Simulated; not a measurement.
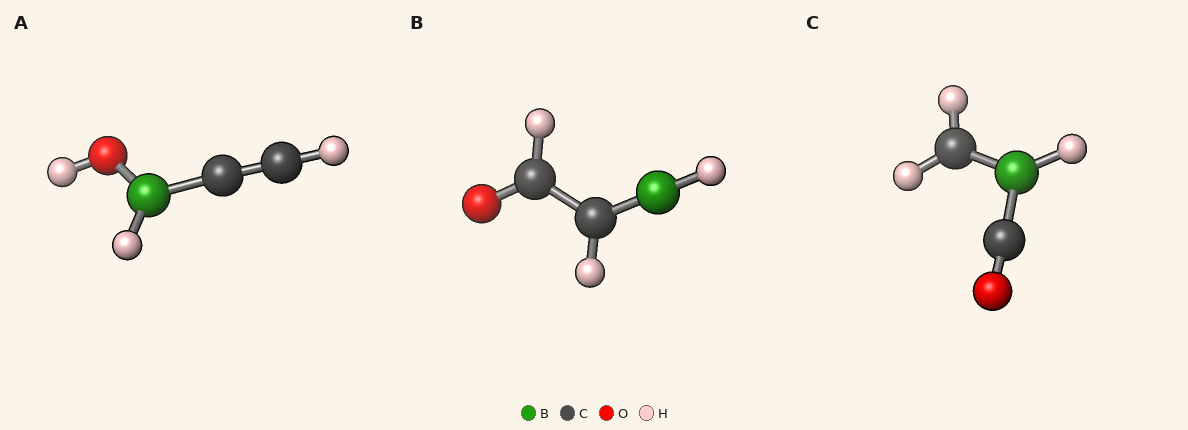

3 stationary structures of one formula. Geometries: PBE0-D4/def2-TZVP. Electronic energies: PBE0-D4/def2-TZVP, without zero-point energy. No frequency run is at hand to confirm each as a minimum. Each is one conformer, not always the lowest.

> Which is lowest in energy, and by how much?

A is lowest (Cs); C lies 0.696 eV above it (Cs), B lies 1.710 eV above it (Cs).

Run times: 3 timed runs behind this (PBE0-D4/def2-TZVP; inputs of 7 atoms) took 13 s to 2.4 min of wall time each, on 2 threads of Arm Neoverse V2. The hosts were shared with other jobs. The program was a development build.
